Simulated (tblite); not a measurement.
**C3H6Cl2F2Ga2: geometry relaxation (part 2 of 3)**

The same run, continued: C3H6Cl2F2Ga2; GFN2-xTB geometry optimisation, gas phase (tblite 0.8.0). It belongs to a series of runs on one base structure; here: H on Ga replaced by isopropenyl.

Geometry of the input (Å):
```
C  -1.7062  0.8847  1.4796
C  -1.2993  0.0878  0.4967
C  -2.1230  -1.1016  0.1719
Ga 0.3901  0.5362  -0.4028
Cl 2.1134  0.8201  0.9816
Ga 3.3360  -0.0722  -0.6276
F  4.6890  -1.0712  -0.0370
F  3.7614  1.0483  -1.9745
Cl 1.5265  -1.1919  -1.1974
H  -1.1778  1.7724  1.8037
H  -2.6560  0.6680  2.0051
H  -2.1417  -1.3581  -0.8979
H  -1.8619  -1.9653  0.8196
H  -3.1785  -0.8645  0.4439
H  0.3235  1.8153  -1.3765
```

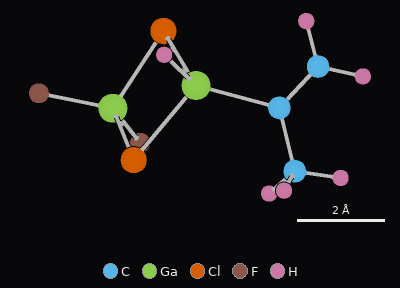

**Figure 1.** The geometry at step 93 of the log (ball-and-stick view, seen at a tilt).

## Trajectory as extended XYZ, continued
```
15
Properties=species:S:1:pos:R:3:forces:R:3 step=50 energy=-835.03302
C    -1.7239    0.8660    1.5994    0.0170   0.0040   0.0300
C    -1.3215    0.1276    0.5674   -0.0880  -0.0610   0.0470
C    -1.9788   -1.1855    0.2316    0.0410  -0.0720  -0.0040
Ga    0.1497    0.8534   -0.6098    0.0070   0.0320  -0.0910
Cl    2.1271    1.4770    0.4984   -0.0560  -0.0650  -0.0040
Ga    3.2108   -0.1532   -0.5748    0.0060  -0.0280   0.0470
F     3.8004   -1.5107    0.3659   -0.0860   0.0760  -0.0180
F     4.5395    0.5043   -1.4969   -0.0350   0.0140  -0.0160
Cl    1.4004   -0.7563   -1.7354   -0.0130  -0.0260   0.0210
H    -1.2459    1.8071    1.8437    0.0250   0.0110  -0.0070
H    -2.5366    0.5637    2.2471   -0.0080  -0.0080  -0.0260
H    -2.2044   -1.2435   -0.8365    0.0350   0.0620  -0.0090
H    -1.2950   -2.0039    0.4684    0.0290  -0.0070  -0.0190
H    -2.9015   -1.3372    0.7919    0.0570   0.0640   0.0320
H    -0.0246    1.9992   -1.6720    0.0700   0.0060   0.0170
15
Properties=species:S:1:pos:R:3:forces:R:3 step=56 energy=-835.05226
C    -1.6935    0.8627    1.6072    0.0100  -0.0240  -0.0150
C    -1.3234    0.1414    0.5513    0.1410   0.0800  -0.0350
C    -1.9155   -1.2009    0.2240   -0.0420   0.0570   0.0050
Ga    0.0952    0.9091   -0.6811   -0.0300  -0.0920   0.0660
Cl    2.0526    1.4795    0.4847    0.0030   0.0570   0.0510
Ga    3.1477   -0.1450   -0.5479   -0.0750  -0.0590   0.0060
F     3.6083   -1.5145    0.4284   -0.0060  -0.0200   0.0490
F     4.5390    0.4131   -1.4361   -0.0270   0.0430  -0.0350
Cl    1.3408   -0.7503   -1.7246   -0.0020  -0.0060  -0.0600
H    -1.2306    1.8233    1.8115   -0.0700  -0.0420   0.0260
H    -2.4584    0.5310    2.2999    0.0540   0.0220  -0.0390
H    -2.2095   -1.2188   -0.8279   -0.0270  -0.0330  -0.0320
H    -1.1715   -1.9861    0.3748    0.0260   0.0190   0.0090
H    -2.7850   -1.4142    0.8438    0.0200  -0.0190   0.0220
H    -0.0007    2.0775   -1.7197    0.0250   0.0150  -0.0180
15
Properties=species:S:1:pos:R:3:forces:R:3 step=62 energy=-835.06495
C    -1.6529    0.8576    1.6002    0.0010  -0.0210  -0.0580
C    -1.3064    0.1649    0.5185   -0.0190   0.0160  -0.0810
C    -1.8655   -1.1973    0.2079    0.0190   0.0020   0.0160
Ga    0.0710    0.9442   -0.7312    0.0290   0.0460   0.0150
Cl    1.9992    1.5059    0.4948    0.0320  -0.0300  -0.0020
Ga    3.0548   -0.1749   -0.5004    0.0790   0.0640  -0.0500
F     3.5003   -1.5327    0.4983   -0.0290  -0.0230   0.0480
F     4.4660    0.3595   -1.3957   -0.1250  -0.0080   0.0350
Cl    1.2855   -0.7511   -1.7361    0.0130   0.0020  -0.0680
H    -1.2368    1.8386    1.7936    0.0170   0.0110   0.0350
H    -2.3655    0.4833    2.3203   -0.0570  -0.0100   0.0410
H    -2.2359   -1.2311   -0.8230    0.0190   0.0360   0.0940
H    -1.0676   -1.9399    0.2965   -0.0260  -0.0200   0.0010
H    -2.6718   -1.4604    0.8920    0.0350  -0.0170  -0.0250
H     0.0211    2.1414   -1.7472    0.0130  -0.0480  -0.0030
15
Properties=species:S:1:pos:R:3:forces:R:3 step=68 energy=-835.07244
C    -1.6503    0.8597    1.5927   -0.0030  -0.0010   0.0300
C    -1.2946    0.1736    0.5093   -0.0250  -0.0480   0.0770
C    -1.8475   -1.1941    0.2111   -0.0080  -0.0290   0.0000
Ga    0.0915    0.9422   -0.7339    0.0100   0.0060  -0.0090
Cl    1.9937    1.4883    0.5195    0.0180   0.0000   0.0120
Ga    3.0318   -0.1789   -0.4982   -0.0020  -0.0400  -0.0270
F     3.4494   -1.5248    0.5363   -0.0170   0.0170  -0.0010
F     4.4089    0.3827   -1.4147   -0.0250  -0.0100   0.0030
Cl    1.2853   -0.7591   -1.7761    0.0310   0.0580   0.0250
H    -1.2384    1.8390    1.8085    0.0050  -0.0030  -0.0350
H    -2.3659    0.4775    2.3099   -0.0010  -0.0020  -0.0310
H    -2.2372   -1.2188   -0.8105    0.0070  -0.0230   0.0160
H    -1.0510   -1.9421    0.2853   -0.0260   0.0640  -0.0220
H    -2.6427   -1.4657    0.9054    0.0360   0.0200  -0.0170
H     0.0628    2.1285   -1.7562   -0.0010  -0.0090  -0.0200
15
Properties=species:S:1:pos:R:3:forces:R:3 step=74 energy=-835.07579
C    -1.6411    0.8564    1.5968    0.0090   0.0060   0.0080
C    -1.2891    0.1767    0.5088   -0.0100   0.0060   0.0040
C    -1.8210   -1.1983    0.2110    0.0160   0.0040  -0.0120
Ga    0.0815    0.9726   -0.7455   -0.0110  -0.0160   0.0210
Cl    1.9883    1.5051    0.5088    0.0060  -0.0110  -0.0040
Ga    3.0001   -0.1983   -0.4899   -0.0020  -0.0010   0.0360
F     3.3514   -1.5358    0.5813   -0.0060   0.0230  -0.0180
F     4.3956    0.3429   -1.3866    0.0100  -0.0140  -0.0050
Cl    1.2788   -0.7172   -1.8036   -0.0060   0.0010  -0.0170
H    -1.2402    1.8432    1.7983   -0.0150  -0.0060   0.0100
H    -2.3401    0.4605    2.3224    0.0020   0.0190  -0.0160
H    -2.2490   -1.2184   -0.7943   -0.0010  -0.0180  -0.0090
H    -0.9995   -1.9186    0.2408    0.0030  -0.0190  -0.0160
H    -2.5798   -1.5045    0.9297    0.0190   0.0300   0.0080
H     0.0599    2.1416   -1.7895   -0.0150  -0.0030   0.0100
15
Properties=species:S:1:pos:R:3:forces:R:3 step=81 energy=-835.07715
C    -1.6350    0.8546    1.5968   -0.0030   0.0000   0.0030
C    -1.2838    0.1825    0.5037    0.0230  -0.0010  -0.0020
C    -1.7954   -1.2005    0.2090   -0.0320   0.0030  -0.0060
Ga    0.0705    0.9910   -0.7567    0.0030  -0.0060   0.0020
Cl    1.9852    1.5214    0.4916   -0.0060   0.0040  -0.0020
Ga    2.9818   -0.2054   -0.4761   -0.0110   0.0010   0.0000
F     3.2835   -1.5450    0.6051   -0.0010   0.0110  -0.0080
F     4.4041    0.2936   -1.3561    0.0030  -0.0120   0.0000
Cl    1.2724   -0.6860   -1.8262    0.0080  -0.0050  -0.0080
H    -1.2500    1.8468    1.7994    0.0050   0.0130  -0.0080
H    -2.3222    0.4500    2.3279   -0.0130  -0.0090  -0.0060
H    -2.2573   -1.2252   -0.7816   -0.0010   0.0120   0.0040
H    -0.9624   -1.9087    0.2018    0.0040   0.0020   0.0210
H    -2.5251   -1.5189    0.9521    0.0200  -0.0170  -0.0050
H     0.0293    2.1578   -1.8025    0.0010   0.0050   0.0160
15
Properties=species:S:1:pos:R:3:forces:R:3 step=87 energy=-835.07782
C    -1.6339    0.8554    1.5959    0.0030  -0.0050  -0.0030
C    -1.2758    0.1832    0.5053    0.0060  -0.0040  -0.0070
C    -1.7812   -1.2022    0.2108    0.0160  -0.0040   0.0100
Ga    0.0679    0.9956   -0.7631    0.0000   0.0030   0.0000
Cl    1.9819    1.5356    0.4791    0.0070  -0.0030  -0.0020
Ga    2.9670   -0.2063   -0.4731    0.0060   0.0090  -0.0050
F     3.2380   -1.5441    0.6155    0.0000  -0.0070   0.0080
F     4.4130    0.2544   -1.3354   -0.0030  -0.0020  -0.0020
Cl    1.2752   -0.6681   -1.8491   -0.0070   0.0010  -0.0030
H    -1.2554    1.8504    1.7983   -0.0030   0.0020  -0.0060
H    -2.3205    0.4443    2.3240   -0.0090   0.0060   0.0050
H    -2.2614   -1.2203   -0.7707   -0.0030  -0.0100  -0.0030
H    -0.9417   -1.9027    0.1854    0.0040   0.0050  -0.0070
H    -2.4904   -1.5364    0.9654   -0.0190  -0.0010   0.0070
H     0.0128    2.1692   -1.7998    0.0040   0.0080   0.0090
15
Properties=species:S:1:pos:R:3:forces:R:3 step=93 energy=-835.07801
C    -1.6348    0.8550    1.5950   -0.0070   0.0090  -0.0050
C    -1.2735    0.1805    0.5066   -0.0160   0.0050   0.0030
C    -1.7795   -1.2048    0.2129    0.0070   0.0050  -0.0040
Ga    0.0691    0.9949   -0.7626   -0.0050   0.0030   0.0050
Cl    1.9854    1.5371    0.4759    0.0020   0.0050   0.0070
Ga    2.9661   -0.2051   -0.4740    0.0030  -0.0120  -0.0050
F     3.2330   -1.5428    0.6168   -0.0020  -0.0020   0.0020
F     4.4143    0.2476   -1.3353    0.0030   0.0020  -0.0080
Cl    1.2745   -0.6638   -1.8548    0.0020   0.0000   0.0030
H    -1.2577    1.8511    1.7949    0.0030   0.0010  -0.0050
H    -2.3256    0.4489    2.3224    0.0050  -0.0030  -0.0070
H    -2.2612   -1.2235   -0.7681    0.0010  -0.0020  -0.0030
H    -0.9383   -1.9026    0.1839   -0.0020  -0.0140   0.0070
H    -2.4898   -1.5390    0.9672    0.0070  -0.0030   0.0040
H     0.0137    2.1745   -1.7922    0.0000   0.0070   0.0070
15
Properties=species:S:1:pos:R:3:forces:R:3 step=99 energy=-835.07861
C    -1.6448    0.8602    1.5824    0.0050  -0.0060   0.0030
C    -1.2731    0.1759    0.5037   -0.0040   0.0000  -0.0060
C    -1.7720   -1.2132    0.2170   -0.0120  -0.0110   0.0100
Ga    0.0730    0.9977   -0.7550    0.0090   0.0140   0.0060
Cl    1.9992    1.5351    0.4770   -0.0080  -0.0110   0.0000
Ga    2.9675   -0.2109   -0.4822    0.0010   0.0090   0.0120
F     3.2159   -1.5397    0.6240    0.0060  -0.0080  -0.0060
F     4.4144    0.2320   -1.3517    0.0000  -0.0060  -0.0050
Cl    1.2723   -0.6526   -1.8629   -0.0010   0.0010  -0.0080
H    -1.2659    1.8571    1.7760   -0.0140   0.0040  -0.0040
H    -2.3394    0.4593    2.3091    0.0030   0.0030  -0.0050
H    -2.2592   -1.2404   -0.7616    0.0190   0.0040   0.0080
H    -0.9292   -1.9101    0.1902   -0.0100   0.0130   0.0010
H    -2.4783   -1.5454    0.9763    0.0070  -0.0070  -0.0010
H     0.0151    2.2030   -1.7540    0.0010   0.0020  -0.0060
15
Properties=species:S:1:pos:R:3:forces:R:3 step=105 energy=-835.07891
C    -1.6455    0.8614    1.5759   -0.0120   0.0050   0.0010
C    -1.2736    0.1762    0.4981    0.0170   0.0040  -0.0050
C    -1.7631   -1.2175    0.2195    0.0090  -0.0040   0.0060
Ga    0.0733    1.0081   -0.7546   -0.0160  -0.0040  -0.0070
Cl    1.9988    1.5344    0.4772    0.0000  -0.0010   0.0150
Ga    2.9603   -0.2155   -0.4781    0.0000   0.0020  -0.0070
F     3.1984   -1.5436    0.6307    0.0060  -0.0090  -0.0040
F     4.4086    0.2116   -1.3538   -0.0010  -0.0050   0.0000
Cl    1.2674   -0.6415   -1.8692    0.0030   0.0060  -0.0050
H    -1.2757    1.8626    1.7628   -0.0040   0.0140   0.0010
H    -2.3363    0.4593    2.3045   -0.0100  -0.0040   0.0140
H    -2.2573   -1.2493   -0.7546    0.0000  -0.0040  -0.0040
H    -0.9146   -1.9064    0.1853    0.0050   0.0020   0.0010
H    -2.4581   -1.5561    0.9860   -0.0020   0.0020  -0.0020
H     0.0131    2.2243   -1.7411    0.0040  -0.0030  -0.0040
15
Properties=species:S:1:pos:R:3:forces:R:3 step=111 energy=-835.08072
C    -1.6940    0.8848    1.5403   -0.0050   0.0120   0.0120
C    -1.2763    0.1737    0.4964   -0.0120   0.0060  -0.0110
C    -1.7285   -1.2377    0.2450   -0.0110   0.0170   0.0040
Ga    0.0790    1.0225   -0.7353   -0.0010  -0.0150  -0.0150
Cl    2.0067    1.4853    0.5375    0.0140  -0.0180  -0.0090
Ga    2.9636   -0.2248   -0.4901   -0.0040  -0.0150  -0.0080
F     3.2061   -1.5689    0.6006   -0.0010   0.0020  -0.0110
F     4.3909    0.1450   -1.4252    0.0040   0.0150   0.0190
Cl    1.2720   -0.5793   -1.9080   -0.0190   0.0070   0.0070
H    -1.3608    1.9055    1.6925    0.0040  -0.0090   0.0150
H    -2.3847    0.4891    2.2734   -0.0120   0.0040  -0.0180
H    -2.2178   -1.2981   -0.7305    0.0270  -0.0100  -0.0110
H    -0.8680   -1.9122    0.2317    0.0050   0.0200   0.0010
H    -2.4268   -1.5712    1.0102    0.0100  -0.0160   0.0230
H     0.0344    2.2943   -1.6501    0.0020  -0.0010   0.0030
15
Properties=species:S:1:pos:R:3:forces:R:3 step=118 energy=-835.08367
C    -1.7878    0.9256    1.4809   -0.0220  -0.0040   0.0220
C    -1.3012    0.1782    0.4951    0.0540  -0.0270  -0.0090
C    -1.6941   -1.2573    0.2947   -0.0110  -0.0690  -0.0140
Ga    0.0961    1.0263   -0.6918   -0.0290   0.0310   0.0220
Cl    2.0456    1.3821    0.6083   -0.0050  -0.0030  -0.0150
Ga    2.9927   -0.2509   -0.5363    0.0040  -0.0060  -0.0270
F     3.2622   -1.6143    0.5227   -0.0070  -0.0200  -0.0180
F     4.3900    0.0888   -1.5308   -0.0140   0.0180   0.0360
Cl    1.2730   -0.4848   -1.9591    0.0020  -0.0470  -0.0070
H    -1.4821    1.9580    1.6019   -0.0110   0.0350   0.0070
H    -2.5085    0.5451    2.1920   -0.0170   0.0170   0.0110
H    -2.1308   -1.3811   -0.7016   -0.0080  -0.0120   0.0680
H    -0.8088   -1.8993    0.3454   -0.0070   0.0430   0.0130
H    -2.4093   -1.5878    1.0510    0.0620   0.0410  -0.0970
H     0.0585    2.3794   -1.4840    0.0090   0.0030   0.0060
15
Properties=species:S:1:pos:R:3:forces:R:3 step=124 energy=-835.08999
C    -1.8872    0.9655    1.4099   -0.0300   0.0120   0.0290
C    -1.3211    0.1953    0.4865    0.0200   0.0110  -0.0200
C    -1.6115   -1.2704    0.3449    0.0360   0.0130   0.0290
Ga    0.0881    1.0664   -0.6642    0.0420  -0.0190   0.0680
Cl    2.0487    1.2507    0.6754   -0.0020   0.0250  -0.0220
Ga    2.9820   -0.3021   -0.5805   -0.0360  -0.0210  -0.0180
F     3.2696   -1.6928    0.4411   -0.0260  -0.0220  -0.0400
F     4.3635    0.0127   -1.6027    0.0010   0.0300   0.0240
Cl    1.2422   -0.3874   -2.0142    0.0200  -0.0400   0.0110
H    -1.6290    2.0155    1.4944   -0.0390   0.0160  -0.0330
H    -2.6257    0.5912    2.1055    0.0000  -0.0030   0.0270
H    -2.0292   -1.4778   -0.6423    0.0310  -0.0020  -0.0380
H    -0.6770   -1.8298    0.4440    0.0000  -0.0420  -0.0320
H    -2.3093   -1.6193    1.1029   -0.0200   0.0100   0.0340
H     0.0916    2.4903   -1.3121    0.0010   0.0310  -0.0190
15
Properties=species:S:1:pos:R:3:forces:R:3 step=130 energy=-835.10578
C    -2.0175    0.9962    1.3476    0.0490  -0.0470  -0.0870
C    -1.3258    0.2471    0.4910   -0.0880  -0.0260   0.0860
C    -1.4233   -1.2504    0.4180    0.0100  -0.0050  -0.0040
Ga    0.0828    1.1618   -0.6242    0.0100   0.0100  -0.0610
Cl    2.0143    1.1201    0.6918    0.0870   0.0260   0.0190
Ga    2.8746   -0.4313   -0.6463    0.0300   0.0290   0.0700
F     3.0867   -1.8752    0.3229   -0.0580  -0.0010  -0.0640
F     4.3322   -0.0784   -1.5401    0.0060   0.0120   0.0020
Cl    1.1967   -0.2645   -2.1071   -0.0950   0.0090   0.0300
H    -1.8841    2.0710    1.3568   -0.0380   0.0590  -0.0080
H    -2.7403    0.5996    2.0502    0.0660  -0.0640  -0.0640
H    -1.8520   -1.5566   -0.5391   -0.0360   0.0500  -0.0200
H    -0.4198   -1.6840    0.4695    0.0630  -0.0200   0.0540
H    -2.0259   -1.6630    1.2236   -0.0320   0.0170   0.0270
H     0.0971    2.6158   -1.2263    0.0240  -0.0480   0.0220
15
Properties=species:S:1:pos:R:3:forces:R:3 step=136 energy=-835.12499
C    -2.0998    1.0096    1.2843    0.0300  -0.0600   0.0190
C    -1.3223    0.2634    0.5039    0.0300   0.1870   0.0290
C    -1.3455   -1.2351    0.4761   -0.0750  -0.0410   0.0280
Ga    0.1049    1.1812   -0.5841   -0.0100  -0.1030  -0.0070
Cl    2.0642    1.0526    0.7096    0.0140   0.0560  -0.0120
Ga    2.8731   -0.4563   -0.6926   -0.0340   0.0200  -0.0110
F     3.0118   -1.9793    0.1554   -0.0270  -0.0280  -0.0410
F     4.3502   -0.0338   -1.5245   -0.0340  -0.0060   0.0000
Cl    1.1248   -0.2875   -2.0957    0.0260   0.0750   0.0850
H    -2.0565    2.0929    1.2530    0.0410  -0.0390  -0.0280
H    -2.8103    0.5834    1.9801   -0.0400  -0.0320  -0.0440
H    -1.7317   -1.5548   -0.4975    0.0240  -0.0740   0.0850
H    -0.3265   -1.6294    0.5774   -0.0540   0.0040   0.0200
H    -1.9719   -1.6476    1.2688    0.0560   0.0070  -0.0860
H     0.1311    2.6487   -1.1257    0.0520   0.0340  -0.0370
```

The GFN2-xTB geometry optimisation behind this (15 atoms in its input) needed 3.7 s of wall time on one thread of Arm Neoverse N1, with a peak memory of 0.18 GiB. The host was shared, so the time is rough.
